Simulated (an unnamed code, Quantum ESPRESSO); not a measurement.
# 1T-HfSSe, 1 layer: the energy at a withheld member of a series

**Set-up.** Quantum ESPRESSO 7.5, PBE, GBRV ultrasoft. Cell and atoms are first relaxed; each strained cell is then held and the atoms relax in it. A periodic run with 15 Å of vacuum in the starting cell and a dipole correction gives the vacuum levels, and bands follow along a path. The bands are repeated with spin-orbit coupling and fully relativistic files. The series steps biaxial strain. Energies count from the lowest.

```
biaxial strain  energy (eV)
          -4 %       0.1109
          -3 %       0.0601
          -2 %       0.0254
          -1 %       0.0057
           0 %       0.0000
           1 %       0.0075
           2 %       0.0272
           3 %       0.0585
```

To predict: What is the energy at 4 %?

**Worked estimate.** The rows at 2 % and 3 % give a slope of (0.0585 − (0.0272))/(3 − (2)) = 0.0313, so a straight line gives 0.0898 eV. A parabola through these and the row at 1 % gives 0.1014 eV.

**Check.** 0.1007 eV. The line misses by −0.0109 and the parabola by +0.0007 eV. The parabola does better.

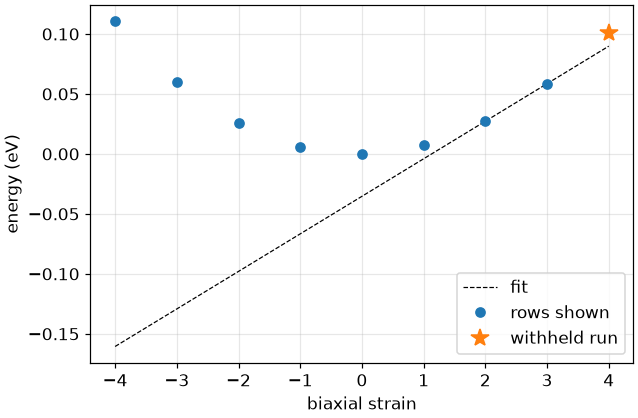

The rows shown, the fit and the withheld run.

Caveats: Semilocal gaps are too small; the 1×1 cell can't ripple over many cells under compression as a free sheet would. These values are without spin-orbit coupling.

Measured cost of this study's runs, whether or not they are used above (HfSeS, 3 atoms), all on 4 MPI ranks of Arm Neoverse N1, shared host:

| program | run | level | k-mesh | cutoff | runs | wall time |
| --- | --- | --- | --- | --- | --- | --- |
| Quantum ESPRESSO's pw.x | relaxation of atoms | PBE | 12×12×1 | 50 Ry | 9 | 50 s to 4.4 min each |
| Quantum ESPRESSO's pw.x | SCF | PBE | 12×12×1 | 40 Ry | 9 | 94 s to 1.9 min each |
| Quantum ESPRESSO's pp.x | post-processing | PBE | – | – | 9 | 1.7 to 1.8 s each |
| Quantum ESPRESSO's pw.x | bands at fixed density | PBE | – | 40 Ry | 9 | 45 to 48 s each |
| Quantum ESPRESSO's pw.x | SCF | PBE, spin-orbit | 6×6×1 | 78 Ry | 9 | 1.7 to 2.2 min each |
| Quantum ESPRESSO's pw.x | bands at fixed density | PBE, spin-orbit | – | 78 Ry | 9 | 4 to 5.7 min each |

Each time is that of one step. Some steps read the files of earlier runs, which need not all be listed here.

[Logs are printed without paths, hosts, clocks, repeated set-up lines and the standing remarks that a program may print on its own settings, such as how far it seeks lower states.]
